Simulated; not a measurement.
## CH3BFNS: nudged elastic band (part 1 of 2)

- system: CH3BFNS
- method: RKS PBE-D4/def2-SVP

The run did not end well. One setting was made poor on purpose. It belongs to a series of runs on one base structure; here: band between the two ends.

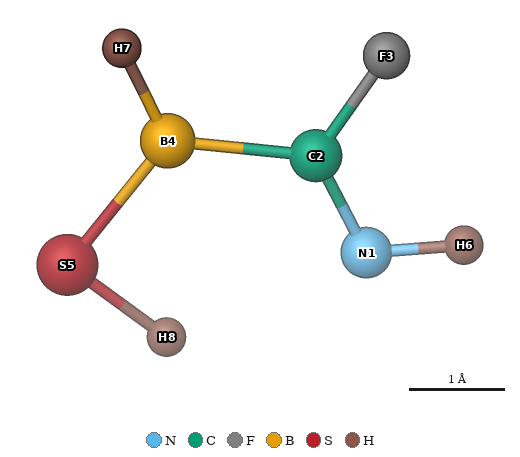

Fig. 1: The starting structure (ball-and-stick view, seen at a tilt; atoms are numbered from 1 in the order of the input). Bond lengths as drawn: B–C 1.59 Å, B–H 1.21 Å, B–S 1.77 Å, C–F 1.36 Å, C–N 1.27 Å, H–N 1.03 Å and H–S 1.38 Å.

**The input**
```yaml
crystal:
  periodic: [false, false, false]
  atoms:
    - { symbol: "N", position_ang: [-0.629383, 1.134089, 0.522239] }
    - { symbol: C, position_ang: [0.371965, 0.350114, 0.495589] }
    - { symbol: F, position_ang: [1.454812, 0.543081, 1.302713] }
    - { symbol: B, position_ang: [0.471119, -0.912544, -0.46337] }
    - { symbol: S, position_ang: [-0.890655, -1.258869, -1.540164] }
    - { symbol: H, position_ang: [-0.51043, 1.89964, 1.208511] }
    - { symbol: H, position_ang: [1.441348, -1.635825, -0.481853] }
    - { symbol: H, position_ang: [-1.616677, -0.176786, -1.099564] }
basis:
  gaussian: { orbitals: def2-SVP }
hamiltonian:
  xc: pbe
  dispersion: d4
neb:
  order_check: false
  images: 7
  f_tol: 0.05
  max_iterations: 60
  max_displacement: 0.02
  optimiser: lbfgs
  final_atoms:
    - { symbol: "N", position_ang: [-0.02228851, 2.00864351, 0.51401911] }
    - { symbol: C, position_ang: [0.37595635, 0.81400747, 0.64729737] }
    - { symbol: F, position_ang: [0.45527246, 0.17012692, 1.87497957] }
    - { symbol: B, position_ang: [0.92407258, -0.11508197, -0.47899264] }
    - { symbol: S, position_ang: [-0.25179478, -1.18001993, -1.30451051] }
    - { symbol: H, position_ang: [-0.31599624, 2.43341032, 1.40932471] }
    - { symbol: H, position_ang: [0.38716921, -2.2759304, -1.79572483] }
    - { symbol: H, position_ang: [-1.46029205, -1.91225592, -0.92229176] }
  initial_path:
    images:
      - { positions_ang: [[-0.629383, 1.134089, 0.522239], [0.371965, 0.350114, 0.495589], [1.454812, 0.543081, 1.302713], [0.471119, -0.912544, -0.46337], [-0.890655, -1.258869, -1.540164], [-0.51043, 1.89964, 1.208511], [1.441348, -1.635825, -0.481853], [-1.616677, -0.176786, -1.099564]] }
      - { positions_ang: [[-0.52560168, 1.20881298, 0.50583745], [0.3770776, 0.37178301, 0.57222259], [1.36061228, 0.5226063, 1.4622788], [0.46610621, -0.89864147, -0.36173872], [-0.8158154, -1.18038156, -1.57907128], [-0.44362774, 2.01316827, 1.15507275], [1.31405454, -1.61866021, -0.73089123], [-1.64070681, -0.4757873, -1.07960937]] }
      - { positions_ang: [[-0.42182036, 1.28353695, 0.48943591], [0.38219021, 0.39345201, 0.64885618], [1.26641256, 0.50213159, 1.62184461], [0.46109341, -0.88473893, -0.26010745], [-0.74097581, -1.10189413, -1.61797856], [-0.37682547, 2.12669653, 1.1016345], [1.18676109, -1.60149542, -0.97992945], [-1.66473662, -0.77478861, -1.05965474]] }
      - { positions_ang: [[-0.31803904, 1.35826093, 0.47303436], [0.38730281, 0.41512102, 0.72548977], [1.17221284, 0.48165689, 1.78141041], [0.45608062, -0.8708364, -0.15847617], [-0.66613621, -1.02340669, -1.65688584], [-0.31002321, 2.2402248, 1.04819625], [1.05946763, -1.58433063, -1.22896768], [-1.68876643, -1.07378991, -1.0397001]] }
      - { positions_ang: [[-0.21425772, 1.4329849, 0.45663282], [0.39241541, 0.43679002, 0.80212336], [1.07801311, 0.46118218, 1.94097621], [0.45106782, -0.85693387, -0.05684489], [-0.59129661, -0.94491925, -1.69579312], [-0.24322095, 2.35375306, 0.994758], [0.93217417, -1.56716584, -1.47800591], [-1.71279624, -1.37279121, -1.01974547]] }
      - { positions_ang: [[-0.16626542, 1.57689955, 0.47097939], [0.38830065, 0.53109438, 0.76341686], [0.92232795, 0.38841837, 1.92447705], [0.56931901, -0.67147089, -0.16238183], [-0.50642115, -1.00369442, -1.59797247], [-0.26141477, 2.37366738, 1.09839967], [0.79592293, -1.74435698, -1.55743564], [-1.64967019, -1.50765739, -0.99538204]] }
      - { positions_ang: [[-0.11827312, 1.72081421, 0.48532596], [0.38418588, 0.62539874, 0.72471036], [0.76664279, 0.31565455, 1.90797789], [0.6875702, -0.48600792, -0.26791877], [-0.4215457, -1.06246959, -1.50015181], [-0.27960859, 2.39358169, 1.20204135], [0.65967169, -1.92154812, -1.63686537], [-1.58654415, -1.64252357, -0.97101862]] }
      - { positions_ang: [[-0.07028081, 1.86472886, 0.49967254], [0.38007112, 0.71970311, 0.68600387], [0.61095762, 0.24289073, 1.89147873], [0.80582139, -0.30054494, -0.37345571], [-0.33667024, -1.12124476, -1.40233116], [-0.29780242, 2.413496, 1.30568303], [0.52342045, -2.09873926, -1.7162951], [-1.5234181, -1.77738974, -0.94665519]] }
      - { positions_ang: [[-0.02228851, 2.00864351, 0.51401911], [0.37595635, 0.81400747, 0.64729737], [0.45527246, 0.17012692, 1.87497957], [0.92407258, -0.11508197, -0.47899264], [-0.25179478, -1.18001993, -1.30451051], [-0.31599624, 2.43341032, 1.40932471], [0.38716921, -2.2759304, -1.79572483], [-1.46029205, -1.91225592, -0.92229176]] }
```

Run on 2 threads of AMD EPYC (Zen 5), 16 GiB of memory available, shared host.

Command:
```bash
dft run input.yaml --threads 2 --pin off --max-ram 3072MiB --backend cpu --events-out ev --progress --plain --runs-dir out
```

**The program's output**
```
Engine: dft, x86_64-unknown-linux-gnu
Functional definition: PBE
  parameter kappa = 0.804
  parameter beta = 0.06672455060314922
  exchange = pbe_x(kappa = kappa, mu = beta*pi^2/3)
  correlation = pbe_c(beta = beta)
1011 factors; their error is unknown
mean field evaluation 1: about -16778.1070 eV, gradient 5.5e1 eV
mean field evaluation 2: about -16735.0225 eV, gradient 1.3e2 eV
mean field evaluation 4: about -16784.1278 eV, gradient 2.3e1 eV
mean field evaluation 8: about -16785.4904 eV, gradient 1.7e-1 eV
mean field evaluation 16: about -16785.4328 eV, gradient 1.5e-3 eV
mean field -16785.43277316 eV, -616.8532768388 hartree, gradient 4.5e-5 eV, S^2 0.000000; 0 other end points of the search recorded, 0 dependent functions left out
the calculation of the forces begins
reference -16785.43280212 eV, -616.8532779030 hartree; 23, 23 occupied and 66, 66 virtual orbitals, 1011 factors
1011 factors; their error is unknown
mean field evaluation 32: about -16781.4030 eV, gradient 2.2e-1 eV
mean field -16781.40307644 eV, -616.7051882156 hartree, gradient 1.5e-5 eV, S^2 0.000000; 0 other end points of the search recorded, 0 dependent functions left out
[... from here on the field's lines of each further geometry are left out, up to the last ...]
NEB iter   1: max|band force component| = 9.524e0 eV/Å  barrier→ = 5.6012 eV  barrier← = 1.5738 eV  Δτ_max = 0.0200 Å  (317 SCF iters)
NEB iter   2: max|band force component| = 7.288e0 eV/Å  barrier→ = 5.4878 eV  barrier← = 1.4604 eV  Δτ_max = 0.0200 Å  (239 SCF iters)
NEB iter   3: max|band force component| = 5.615e0 eV/Å  barrier→ = 5.3377 eV  barrier← = 1.3103 eV  Δτ_max = 0.0200 Å  (236 SCF iters)
NEB iter   4: max|band force component| = 4.951e0 eV/Å  barrier→ = 5.2276 eV  barrier← = 1.2002 eV  Δτ_max = 0.0200 Å  (239 SCF iters)
NEB iter   5: max|band force component| = 4.821e0 eV/Å  barrier→ = 5.1388 eV  barrier← = 1.1114 eV  Δτ_max = 0.0200 Å  (239 SCF iters)
NEB iter   6: max|band force component| = 4.671e0 eV/Å  barrier→ = 5.0898 eV  barrier← = 1.0624 eV  Δτ_max = 0.0200 Å  (237 SCF iters)
NEB iter   7: max|band force component| = 4.503e0 eV/Å  barrier→ = 5.0531 eV  barrier← = 1.0257 eV  Δτ_max = 0.0200 Å  (238 SCF iters)
NEB iter   8: max|band force component| = 4.321e0 eV/Å  barrier→ = 5.0199 eV  barrier← = 0.9925 eV  Δτ_max = 0.0200 Å  (238 SCF iters)
NEB iter   9: max|band force component| = 4.129e0 eV/Å  barrier→ = 4.9882 eV  barrier← = 0.9608 eV  Δτ_max = 0.0200 Å  (237 SCF iters)
NEB iter  10: max|band force component| = 3.929e0 eV/Å  barrier→ = 4.9577 eV  barrier← = 0.9303 eV  Δτ_max = 0.0200 Å  (236 SCF iters)
NEB iter  11: max|band force component| = 3.730e0 eV/Å  barrier→ = 4.9272 eV  barrier← = 0.8998 eV  Δτ_max = 0.0200 Å  (236 SCF iters)
NEB iter  12: max|band force component| = 3.530e0 eV/Å  barrier→ = 4.8974 eV  barrier← = 0.8700 eV  Δτ_max = 0.0200 Å  (235 SCF iters)
NEB iter  13: max|band force component| = 3.335e0 eV/Å  barrier→ = 4.8672 eV  barrier← = 0.8398 eV  Δτ_max = 0.0200 Å  (237 SCF iters)
NEB iter  14: max|band force component| = 3.131e0 eV/Å  barrier→ = 4.8374 eV  barrier← = 0.8100 eV  Δτ_max = 0.0200 Å  (236 SCF iters)
NEB iter  15: max|band force component| = 2.928e0 eV/Å  barrier→ = 4.8084 eV  barrier← = 0.7809 eV  Δτ_max = 0.0200 Å  (235 SCF iters)
NEB iter  16: max|band force component| = 2.711e0 eV/Å  barrier→ = 4.7801 eV  barrier← = 0.7527 eV  Δτ_max = 0.0200 Å  (234 SCF iters)
NEB iter  17: max|band force component| = 2.500e0 eV/Å  barrier→ = 4.7522 eV  barrier← = 0.7248 eV  Δτ_max = 0.0200 Å  (234 SCF iters)
NEB iter  18: max|band force component| = 2.316e0 eV/Å  barrier→ = 4.7241 eV  barrier← = 0.6967 eV  Δτ_max = 0.0200 Å  (234 SCF iters)
NEB iter  19: max|band force component| = 2.104e0 eV/Å  barrier→ = 4.6976 eV  barrier← = 0.6702 eV  Δτ_max = 0.0200 Å  (232 SCF iters)
NEB iter  20: max|band force component| = 1.922e0 eV/Å  barrier→ = 4.6702 eV  barrier← = 0.6428 eV  Δτ_max = 0.0200 Å  (230 SCF iters)
NEB iter  21: max|band force component| = 1.746e0 eV/Å  barrier→ = 4.6437 eV  barrier← = 0.6163 eV  Δτ_max = 0.0200 Å  (232 SCF iters)
NEB iter  22: max|band force component| = 1.555e0 eV/Å  barrier→ = 4.6176 eV  barrier← = 0.5902 eV  Δτ_max = 0.0200 Å  (228 SCF iters)
NEB iter  23: max|band force component| = 1.383e0 eV/Å  barrier→ = 4.5917 eV  barrier← = 0.5643 eV  Δτ_max = 0.0200 Å  (230 SCF iters)
NEB iter  24: max|band force component| = 1.197e0 eV/Å  barrier→ = 4.5664 eV  barrier← = 0.5390 eV  Δτ_max = 0.0200 Å  (228 SCF iters)
NEB iter  25: max|band force component| = 1.027e0 eV/Å  barrier→ = 4.5425 eV  barrier← = 0.5151 eV  Δτ_max = 0.0200 Å  (227 SCF iters)
NEB iter  26: max|band force component| = 8.650e-1 eV/Å  barrier→ = 4.5207 eV  barrier← = 0.4933 eV  Δτ_max = 0.0200 Å  (228 SCF iters)
NEB iter  27: max|band force component| = 7.091e-1 eV/Å  barrier→ = 4.5006 eV  barrier← = 0.4732 eV  Δτ_max = 0.0200 Å  (231 SCF iters)
NEB iter  28: max|band force component| = 5.721e-1 eV/Å  barrier→ = 4.4822 eV  barrier← = 0.4548 eV  Δτ_max = 0.0200 Å  (229 SCF iters)
NEB iter  29: max|band force component| = 5.753e-1 eV/Å  barrier→ = 4.4654 eV  barrier← = 0.4380 eV  CI = image 6  Δτ_max = 0.0117 Å  (230 SCF iters)
NEB iter  30: max|band force component| = 5.706e-1 eV/Å  barrier→ = 4.4762 eV  barrier← = 0.4487 eV  CI = image 6  Δτ_max = 0.0200 Å  (235 SCF iters)
NEB iter  31: max|band force component| = 6.799e-1 eV/Å  barrier→ = 4.4942 eV  barrier← = 0.4668 eV  CI = image 6  Δτ_max = 0.0109 Å  (233 SCF iters)
NEB iter  32: max|band force component| = 5.942e-1 eV/Å  barrier→ = 4.5026 eV  barrier← = 0.4752 eV  CI = image 6  Δτ_max = 0.0180 Å  (235 SCF iters)
NEB iter  33: max|band force component| = 9.169e-1 eV/Å  barrier→ = 4.5157 eV  barrier← = 0.4883 eV  CI = image 6  Δτ_max = 0.0163 Å  (232 SCF iters)
NEB iter  34: max|band force component| = 1.058e0 eV/Å  barrier→ = 4.5216 eV  barrier← = 0.4942 eV  CI = image 6  Δτ_max = 0.0174 Å  (234 SCF iters)
NEB iter  35: max|band force component| = 9.817e-1 eV/Å  barrier→ = 4.5268 eV  barrier← = 0.4994 eV  CI = image 6  Δτ_max = 0.0045 Å  (233 SCF iters)
NEB iter  36: max|band force component| = 5.437e-1 eV/Å  barrier→ = 4.5289 eV  barrier← = 0.5015 eV  CI = image 6  Δτ_max = 0.0200 Å  (211 SCF iters)
NEB iter  37: max|band force component| = 4.311e-1 eV/Å  barrier→ = 4.5386 eV  barrier← = 0.5112 eV  CI = image 6  Δτ_max = 0.0200 Å  (231 SCF iters)
NEB iter  38: max|band force component| = 7.737e-1 eV/Å  barrier→ = 4.5468 eV  barrier← = 0.5194 eV  CI = image 6  Δτ_max = 0.0126 Å  (229 SCF iters)
NEB iter  39: max|band force component| = 8.803e-1 eV/Å  barrier→ = 4.5485 eV  barrier← = 0.5210 eV  CI = image 6  Δτ_max = 0.0128 Å  (234 SCF iters)
NEB iter  40: max|band force component| = 8.242e-1 eV/Å  barrier→ = 4.5498 eV  barrier← = 0.5224 eV  CI = image 6  Δτ_max = 0.0036 Å  (234 SCF iters)
NEB iter  41: max|band force component| = 4.093e-1 eV/Å  barrier→ = 4.5502 eV  barrier← = 0.5228 eV  CI = image 6  Δτ_max = 0.0166 Å  (220 SCF iters)
NEB iter  42: max|band force component| = 6.016e-1 eV/Å  barrier→ = 4.5528 eV  barrier← = 0.5254 eV  CI = image 6  Δτ_max = 0.0086 Å  (229 SCF iters)
NEB iter  43: max|band force component| = 6.100e-1 eV/Å  barrier→ = 4.5531 eV  barrier← = 0.5257 eV  CI = image 6  Δτ_max = 0.0088 Å  (233 SCF iters)
NEB iter  44: max|band force component| = 6.989e-1 eV/Å  barrier→ = 4.5533 eV  barrier← = 0.5259 eV  CI = image 6  Δτ_max = 0.0101 Å  (235 SCF iters)
NEB iter  45: max|band force component| = 8.740e-1 eV/Å  barrier→ = 4.5534 eV  barrier← = 0.5260 eV  CI = image 6  Δτ_max = 0.0128 Å  (215 SCF iters)
NEB iter  46: max|band force component| = 8.676e-1 eV/Å  barrier→ = 4.5533 eV  barrier← = 0.5259 eV  CI = image 6  Δτ_max = 0.0042 Å  (217 SCF iters)
NEB iter  47: max|band force component| = 4.014e-1 eV/Å  barrier→ = 4.5533 eV  barrier← = 0.5259 eV  CI = image 6  Δτ_max = 0.0080 Å  (203 SCF iters)
NEB iter  48: max|band force component| = 4.010e-1 eV/Å  barrier→ = 4.5530 eV  barrier← = 0.5256 eV  CI = image 6  Δτ_max = 0.0200 Å  (234 SCF iters)
NEB iter  49: max|band force component| = 1.008e0 eV/Å  barrier→ = 4.5518 eV  barrier← = 0.5244 eV  CI = image 6  Δτ_max = 0.0148 Å  (229 SCF iters)
NEB iter  50: max|band force component| = 9.942e-1 eV/Å  barrier→ = 4.5512 eV  barrier← = 0.5238 eV  CI = image 6  Δτ_max = 0.0060 Å  (218 SCF iters)
NEB iter  51: max|band force component| = 2.611e-1 eV/Å  barrier→ = 4.5511 eV  barrier← = 0.5237 eV  CI = image 6  Δτ_max = 0.0033 Å  (205 SCF iters)
NEB iter  52: max|band force component| = 2.513e-1 eV/Å  barrier→ = 4.5505 eV  barrier← = 0.5231 eV  CI = image 6  Δτ_max = 0.0200 Å  (193 SCF iters)
NEB iter  53: max|band force component| = 9.015e-1 eV/Å  barrier→ = 4.5470 eV  barrier← = 0.5196 eV  CI = image 6  Δτ_max = 0.0133 Å  (230 SCF iters)
NEB iter  54: max|band force component| = 9.197e-1 eV/Å  barrier→ = 4.5462 eV  barrier← = 0.5188 eV  CI = image 6  Δτ_max = 0.0153 Å  (224 SCF iters)
NEB iter  55: max|band force component| = 1.245e0 eV/Å  barrier→ = 4.5454 eV  barrier← = 0.5180 eV  CI = image 6  Δτ_max = 0.0187 Å  (225 SCF iters)
NEB iter  56: max|band force component| = 1.345e0 eV/Å  barrier→ = 4.5446 eV  barrier← = 0.5172 eV  CI = image 6  Δτ_max = 0.0200 Å  (225 SCF iters)
NEB iter  57: max|band force component| = 1.474e0 eV/Å  barrier→ = 4.5439 eV  barrier← = 0.5165 eV  CI = image 6  Δτ_max = 0.0200 Å  (225 SCF iters)
NEB iter  58: max|band force component| = 1.276e0 eV/Å  barrier→ = 4.5432 eV  barrier← = 0.5158 eV  CI = image 6  Δτ_max = 0.0087 Å  (227 SCF iters)
NEB iter  59: max|band force component| = 1.869e-1 eV/Å  barrier→ = 4.5431 eV  barrier← = 0.5157 eV  CI = image 6  Δτ_max = 0.0016 Å  (209 SCF iters)
the calculation of the forces begins
reference -16780.88500293 eV, -616.6861493654 hartree; 23, 23 occupied and 66, 66 virtual orbitals, 1011 factors
these checks for a lower state are left out or cut short: starts, cluster_reference, orbital_swaps, neighbouring_geometries, increment
1011 factors; their error is unknown
mean field evaluation 3040: about -16781.3255 eV, gradient 2.5e-5 eV
mean field -16781.32553299 eV, -616.7023385463 hartree, gradient 2.7e-5 eV, S^2 0.000000; 0 other end points of the search recorded, 0 dependent functions left out
the calculation of the forces begins
reference -16781.32556664 eV, -616.7023397830 hartree; 23, 23 occupied and 66, 66 virtual orbitals, 1011 factors
NEB iter  60: max|band force component| = 1.833e-1 eV/Å  barrier→ = 4.5426 eV  barrier← = 0.5152 eV  CI = image 6  Δτ_max = 0.0200 Å  (165 SCF iters)
```

Cost: the PBE-D4/def2-SVP path search behind this (8 atoms in its input) lasted 2.9 min of wall time on 2 threads of AMD EPYC 9R45 (Zen 5). The machine was shared, and the program was a development build.
